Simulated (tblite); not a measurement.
# Geometry relaxation, with input and output: C6H14N2Si2 (part 1 of 3)

The run: geometry relaxation of C6H14N2Si2. Method and program: GFN2-xTB geometry optimisation, gas phase (tblite 0.8.0).

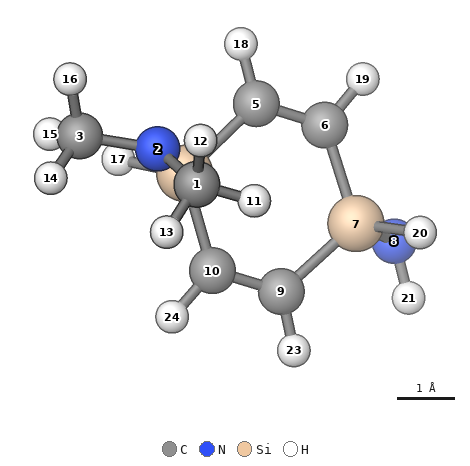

Fig. 1: The input geometry (ball-and-stick view, seen at a tilt; atoms are numbered from 1 in the order of the input). Bond lengths as drawn: C–C 1.33 to 1.34 Å, C–H 1.08 to 1.14 Å, C–N 1.41 to 1.42 Å, C–Si 1.81 to 1.86 Å, H–N 1.04 Å, H–Si 1.49 Å and N–Si 1.76 to 1.80 Å.

Input:
```
{"job": {"kind": "relax", "xc": "GFN2-xTB", "basis": "xTB"}, "charge": 0, "multiplicity": 1}
C     -2.246500    -1.267800     0.017500
N     -2.034200     0.087300     0.397600
C     -3.149800     0.951900     0.313900
Si    -0.485900     0.808400    -0.018800
C      0.641500     0.581400     1.437500
C      1.810700    -0.048100     1.323100
Si     2.432000    -0.756700    -0.245900
N      4.104700    -0.149500    -0.499700
C      1.411200    -0.346000    -1.698500
C      0.233100     0.282200    -1.594400
H     -1.333600    -1.856400    -0.046400
H     -2.883400    -1.730700     0.839400
H     -2.834900    -1.390600    -0.900100
H     -3.872200     0.699200    -0.491200
H     -2.810000     2.013000     0.157500
H     -3.719100     0.952400     1.281500
H     -0.708200     2.274600    -0.103600
H      0.324300     0.986500     2.404300
H      2.408400    -0.118000     2.251500
H      2.558200    -2.234400    -0.076700
H      4.472000    -0.460800    -1.422200
H      4.176700     0.886100    -0.437500
H      1.789100    -0.618200    -2.671500
H     -0.295700     0.473900    -2.542700
```

The first line tells a small driver script what to run in tblite; the rest is the geometry in Å.

Run as:
```bash
OMP_NUM_THREADS=1 python <driver script> task.json out
```

Log:
```
step      E/eV     max force
  0    -794.86351    2.641
  1    -795.18371    1.310
  2    -795.23435    0.848
  3    -795.26200    0.388
  4    -795.28161    0.300
  5    -795.29903    0.268
  6    -795.31099    0.268
  7    -795.32183    0.294
  8    -795.33426    0.278
  9    -795.35051    0.344
 10    -795.36805    0.364
 11    -795.38278    0.229
 12    -795.39435    0.224
 13    -795.40520    0.228
 14    -795.41606    0.241
 15    -795.42347    0.149
 16    -795.42695    0.115
 17    -795.42907    0.099
 18    -795.43117    0.111
 19    -795.43320    0.090
 20    -795.43481    0.082
 21    -795.43593    0.071
 22    -795.43690    0.088
 23    -795.43800    0.091
 24    -795.43923    0.075
 25    -795.44038    0.080
 26    -795.44141    0.079
 27    -795.44240    0.090
 28    -795.44341    0.090
 29    -795.44430    0.071
 30    -795.44493    0.056
 31    -795.44542    0.057
 32    -795.44595    0.078
 33    -795.44659    0.077
 34    -795.44728    0.063
 35    -795.44793    0.059
 36    -795.44856    0.068
 37    -795.44922    0.079
 38    -795.44988    0.068
 39    -795.45045    0.056
 40    -795.45098    0.053
 41    -795.45152    0.058
 42    -795.45205    0.059
 43    -795.45245    0.039
 44    -795.45271    0.032
 45    -795.45291    0.028
 46    -795.45312    0.038
 47    -795.45334    0.036
 48    -795.45356    0.034
 49    -795.45377    0.026
 50    -795.45394    0.026
 51    -795.45407    0.021
 52    -795.45420    0.022
 53    -795.45432    0.028
 54    -795.45446    0.029
 55    -795.45460    0.027
 56    -795.45472    0.023
 57    -795.45484    0.023
 58    -795.45495    0.026
 59    -795.45506    0.024
 60    -795.45516    0.022
 61    -795.45524    0.026
 62    -795.45535    0.028
 63    -795.45548    0.037
 64    -795.45562    0.032
 65    -795.45575    0.023
 66    -795.45588    0.035
 67    -795.45603    0.041
 68    -795.45619    0.033
 69    -795.45632    0.027
 70    -795.45643    0.030
 71    -795.45655    0.034
 72    -795.45670    0.040
 73    -795.45689    0.034
 74    -795.45707    0.033
 75    -795.45722    0.028
 76    -795.45736    0.028
 77    -795.45751    0.036
 78    -795.45773    0.038
 79    -795.45797    0.037
 80    -795.45832    0.034
 81    -795.45868    0.037
 82    -795.45908    0.042
 83    -795.45943    0.054
 84    -795.45990    0.055
 85    -795.46028    0.066
 86    -795.46073    0.050
 87    -795.46123    0.049
 88    -795.46184    0.066
 89    -795.46242    0.057
 90    -795.46294    0.051
 91    -795.46331    0.041
 92    -795.46361    0.053
 93    -795.46398    0.052
 94    -795.46448    0.054
 95    -795.46501    0.059
 96    -795.46540    0.053
 97    -795.46592    0.049
 98    -795.46636    0.037
 99    -795.46663    0.037
100    -795.46685    0.039
101    -795.46706    0.041
102    -795.46732    0.031
103    -795.46762    0.037
104    -795.46783    0.040
105    -795.46813    0.039
106    -795.46839    0.030
107    -795.46860    0.033
108    -795.46875    0.026
109    -795.46889    0.033
110    -795.46909    0.038
111    -795.46939    0.042
112    -795.46971    0.031
113    -795.46995    0.029
114    -795.47011    0.023
115    -795.47022    0.025
116    -795.47036    0.028
117    -795.47061    0.037
118    -795.47082    0.039
119    -795.47107    0.036
120    -795.47138    0.038
121    -795.47179    0.040
122    -795.47221    0.045
123    -795.47255    0.038
124    -795.47284    0.037
125    -795.47319    0.039
126    -795.47369    0.058
127    -795.47439    0.068
128    -795.47516    0.060
129    -795.47583    0.043
130    -795.47635    0.042
131    -795.47660    0.084
132    -795.47700    0.039
133    -795.47722    0.029
134    -795.47757    0.031
135    -795.47780    0.037
136    -795.47817    0.042
137    -795.47846    0.040
138    -795.47873    0.036
139    -795.47901    0.040
140    -795.47940    0.047
141    -795.47985    0.050
142    -795.48028    0.045
143    -795.48069    0.040
144    -795.48113    0.040
145    -795.48160    0.041
146    -795.48212    0.066
147    -795.48257    0.050
148    -795.48308    0.046
149    -795.48356    0.046
150    -795.48420    0.048
151    -795.48487    0.060
152    -795.48558    0.061
153    -795.48633    0.063
154    -795.48706    0.058
155    -795.48764    0.047
156    -795.48806    0.056
157    -795.48840    0.068
158    -795.48883    0.045
159    -795.48934    0.042
160    -795.48976    0.045
161    -795.49007    0.045
162    -795.49051    0.040
163    -795.49094    0.039
164    -795.49130    0.032
165    -795.49156    0.032
166    -795.49181    0.031
167    -795.49211    0.033
168    -795.49246    0.038
169    -795.49274    0.038
170    -795.49293    0.028
171    -795.49311    0.032
172    -795.49331    0.031
173    -795.49352    0.029
174    -795.49371    0.028
175    -795.49388    0.031
176    -795.49407    0.031
177    -795.49430    0.028
178    -795.49449    0.019
179    -795.49461    0.019
180    -795.49468    0.024
181    -795.49476    0.021
182    -795.49482    0.014
183    -795.49487    0.013
184    -795.49491    0.015
185    -795.49494    0.015
186    -795.49498    0.011
187    -795.49501    0.009
```

Trajectory as extended XYZ (Å, eV, eV/Å), 20 of the 188 frames kept, from step=0 to step=187:
```
24
Properties=species:S:1:pos:R:3:forces:R:3 step=0 energy=-794.86351
C    -2.2465   -1.2678    0.0175   -1.4530  -1.0780   1.2610
N    -2.0342    0.0873    0.3976    1.7160   0.6410  -0.8410
C    -3.1498    0.9519    0.3139   -1.2240   1.2360   0.4870
Si   -0.4859    0.8084   -0.0188   -1.3400   0.8690   1.3620
C     0.6415    0.5814    1.4375    0.2300  -0.2190   0.3190
C     1.8107   -0.0481    1.3231   -0.2170   0.7120   1.7560
Si    2.4320   -0.7567   -0.2459    2.5090  -0.7730   0.2850
N     4.1047   -0.1495   -0.4997   -0.7600   0.2320  -0.7050
C     1.4112   -0.3460   -1.6985   -1.1660   0.4170  -0.6060
C     0.2331    0.2822   -1.5944    0.8160  -0.7360  -2.1700
H    -1.3336   -1.8564   -0.0464    0.0440   0.2850  -0.0240
H    -2.8834   -1.7307    0.8394    0.5210   0.1220  -0.7120
H    -2.8349   -1.3906   -0.9001    0.1780   0.1350  -0.1540
H    -3.8722    0.6992   -0.4912    0.4060   0.0230   0.2540
H    -2.8100    2.0130    0.1575   -0.4590  -1.0470   0.1190
H    -3.7191    0.9524    1.2815    0.2370  -0.1210  -0.5970
H    -0.7082    2.2746   -0.1036    0.0220  -0.0420  -0.0780
H     0.3243    0.9865    2.4043    0.1220  -0.1630  -0.2760
H     2.4084   -0.1180    2.2515   -0.0580  -0.1360  -0.6690
H     2.5582   -2.2344   -0.0767    0.0130   0.2640  -0.1270
H     4.4720   -0.4608   -1.4222   -0.2300   0.5010   1.0470
H     4.1767    0.8861   -0.4375    0.0510  -1.1230  -0.1510
H     1.7891   -0.6182   -2.6715    0.0170  -0.0510  -0.2370
H    -0.2957    0.4739   -2.5427    0.0270   0.0520   0.4580
24
Properties=species:S:1:pos:R:3:forces:R:3 step=10 energy=-795.36805
C    -2.2919   -1.2443    0.0457    0.1230   0.1540  -0.0750
N    -2.0295    0.1624    0.2635   -0.1630   0.0290  -0.0850
C    -3.2280    0.9663    0.3179    0.0400  -0.1400   0.0120
Si   -0.4781    0.8846   -0.0119   -0.1520  -0.0430   0.0620
C     0.6730    0.5734    1.4563    0.1330  -0.1410  -0.1240
C     1.8605   -0.0294    1.3692   -0.1820   0.0070  -0.3150
Si    2.4880   -0.7843   -0.2500    0.2010  -0.0200   0.1680
N     4.0888   -0.1565   -0.5191   -0.0320   0.0030   0.0180
C     1.3872   -0.3907   -1.7309    0.0180   0.0910   0.2420
C     0.2368    0.2722   -1.6436    0.2140  -0.0690   0.1610
H    -1.3437   -1.7758   -0.0011   -0.0300  -0.0170  -0.0620
H    -2.8887   -1.6838    0.8504   -0.0100   0.1630   0.1050
H    -2.8457   -1.4030   -0.8941    0.1310   0.0170   0.0890
H    -3.9194    0.6795   -0.4891    0.0680   0.1110   0.1370
H    -2.9585    2.0150    0.2039   -0.1430  -0.0970   0.0390
H    -3.7409    0.8356    1.2807    0.0000  -0.0200  -0.1220
H    -0.7164    2.3422   -0.1295    0.0360  -0.1020   0.0270
H     0.3283    0.9426    2.4189    0.0590   0.0160   0.0090
H     2.4868   -0.1418    2.2528   -0.1120  -0.0020  -0.1130
H     2.6363   -2.2525   -0.1066    0.0070   0.1540  -0.0360
H     4.5587   -0.4472   -1.3640   -0.0070  -0.0060   0.0840
H     4.2172    0.8381   -0.4018    0.0220  -0.0570   0.0240
H     1.7870   -0.6753   -2.6994   -0.1230  -0.0750  -0.0890
H    -0.3194    0.4927   -2.5439   -0.0960   0.0420  -0.1540
24
Properties=species:S:1:pos:R:3:forces:R:3 step=20 energy=-795.43481
C    -2.2837   -1.1973    0.0460    0.0120   0.0240   0.0100
N    -2.0623    0.2210    0.1661    0.0200  -0.0080  -0.0010
C    -3.2897    0.9542    0.3148    0.0510  -0.0070   0.0110
Si   -0.4952    0.9183   -0.0195   -0.0060  -0.0270  -0.0030
C     0.6691    0.5505    1.4213    0.0280   0.0300  -0.0180
C     1.8536   -0.0463    1.3078   -0.0020  -0.0160   0.0060
Si    2.5363   -0.7938   -0.2757   -0.0370  -0.0170   0.0450
N     4.1380   -0.1616   -0.4863   -0.0110  -0.0050  -0.0060
C     1.3895   -0.4066   -1.7198    0.0380  -0.0100   0.0010
C     0.2546    0.2804   -1.6249    0.0090  -0.0110  -0.0480
H    -1.3336   -1.7262    0.0221   -0.0020   0.0280   0.0050
H    -2.8711   -1.5610    0.8971    0.0190  -0.0370  -0.0390
H    -2.8336   -1.4240   -0.8777   -0.0080  -0.0410   0.0650
H    -3.9893    0.6894   -0.4886    0.0030   0.0650   0.0500
H    -3.0905    2.0215    0.2744   -0.0150  -0.0220   0.0030
H    -3.7675    0.7216    1.2755   -0.0150   0.0060  -0.0470
H    -0.7118    2.3700   -0.1191   -0.0210   0.0400   0.0250
H     0.3679    0.9124    2.4024   -0.0320   0.0010  -0.0300
H     2.4754   -0.1575    2.1925   -0.0350  -0.0230  -0.0180
H     2.7078   -2.2531   -0.1368    0.0100   0.0460  -0.0300
H     4.6388   -0.4564   -1.3096    0.0440  -0.0090   0.0170
H     4.2739    0.8288   -0.3556    0.0090   0.0010   0.0200
H     1.7203   -0.7462   -2.6999   -0.0230   0.0080   0.0030
H    -0.3088    0.4817   -2.5321   -0.0380  -0.0140  -0.0170
24
Properties=species:S:1:pos:R:3:forces:R:3 step=30 energy=-795.44493
C    -2.2709   -1.1988    0.0586   -0.0040   0.0230   0.0000
N    -2.0674    0.2249    0.1520    0.0260   0.0040   0.0100
C    -3.2900    0.9621    0.3206    0.0190  -0.0110   0.0000
Si   -0.5045    0.9320   -0.0426    0.0250  -0.0180  -0.0130
C     0.6629    0.5630    1.3929   -0.0150  -0.0020   0.0120
C     1.8371   -0.0554    1.2941   -0.0190  -0.0220   0.0200
Si    2.5393   -0.7849   -0.2880   -0.0240   0.0040  -0.0120
N     4.1450   -0.1594   -0.4727    0.0040   0.0000   0.0260
C     1.3878   -0.4000   -1.7312   -0.0030  -0.0150  -0.0170
C     0.2476    0.2808   -1.6438   -0.0240  -0.0110  -0.0250
H    -1.3093   -1.7068    0.0238   -0.0280   0.0120   0.0110
H    -2.8377   -1.5689    0.9217    0.0490   0.0240  -0.0130
H    -2.8339   -1.4561   -0.8483   -0.0050   0.0030   0.0220
H    -3.9951    0.7366   -0.4888    0.0020  -0.0050   0.0120
H    -3.0831    2.0290    0.3096    0.0030  -0.0360   0.0240
H    -3.7734    0.7059    1.2720    0.0050   0.0070  -0.0280
H    -0.7312    2.3857   -0.0916   -0.0140   0.0090  -0.0480
H     0.3450    0.9232    2.3690    0.0080  -0.0210   0.0090
H     2.4356   -0.1950    2.1897    0.0030   0.0110  -0.0090
H     2.7280   -2.2418   -0.1722   -0.0140  -0.0030  -0.0150
H     4.6850   -0.4692   -1.2651   -0.0020   0.0110   0.0220
H     4.2951    0.8262   -0.3268    0.0090   0.0080  -0.0050
H     1.7054   -0.7622   -2.7078    0.0010   0.0190   0.0100
H    -0.3291    0.4490   -2.5506    0.0000   0.0070   0.0050
24
Properties=species:S:1:pos:R:3:forces:R:3 step=39 energy=-795.45045
C    -2.2535   -1.1940    0.0735   -0.0270   0.0170   0.0080
N    -2.0581    0.2303    0.1474   -0.0060   0.0000   0.0240
C    -3.2795    0.9638    0.3273   -0.0070  -0.0070   0.0020
Si   -0.5011    0.9387   -0.0637   -0.0030  -0.0120   0.0030
C     0.6492    0.5606    1.3837    0.0010   0.0160  -0.0050
C     1.8162   -0.0714    1.2887    0.0140   0.0250   0.0000
Si    2.5294   -0.7756   -0.2994   -0.0080   0.0020  -0.0310
N     4.1401   -0.1515   -0.4418    0.0040  -0.0040  -0.0010
C     1.3822   -0.3956   -1.7493    0.0170   0.0100  -0.0240
C     0.2345    0.2728   -1.6661    0.0110   0.0260   0.0050
H    -1.2891   -1.6958    0.0168   -0.0540   0.0130   0.0010
H    -2.7916   -1.5539    0.9585    0.0350  -0.0180  -0.0110
H    -2.8441   -1.4611   -0.8128    0.0090  -0.0190   0.0230
H    -3.9812    0.7599   -0.4907   -0.0020   0.0110  -0.0040
H    -3.0661    2.0292    0.3474   -0.0260  -0.0320   0.0060
H    -3.7722    0.6847    1.2673    0.0260   0.0050  -0.0100
H    -0.7476    2.3873   -0.1391    0.0320   0.0220  -0.0230
H     0.3283    0.9118    2.3624   -0.0130  -0.0070  -0.0160
H     2.4109   -0.2178    2.1854   -0.0040  -0.0190   0.0000
H     2.7192   -2.2336   -0.2145   -0.0050  -0.0220   0.0070
H     4.7059   -0.4778   -1.2088    0.0020   0.0010   0.0060
H     4.3011    0.8335   -0.3031   -0.0310   0.0020   0.0080
H     1.7045   -0.7586   -2.7238    0.0030   0.0010   0.0030
H    -0.3491    0.4339   -2.5708    0.0320  -0.0100   0.0300
```

Time and hardware: the GFN2-xTB geometry optimisation behind this (24 atoms in its input) took 3.9 s (wall time) on one thread of Arm Neoverse N1, with a peak memory of 0.18 GiB. The host was shared with other jobs, which can slow a run.
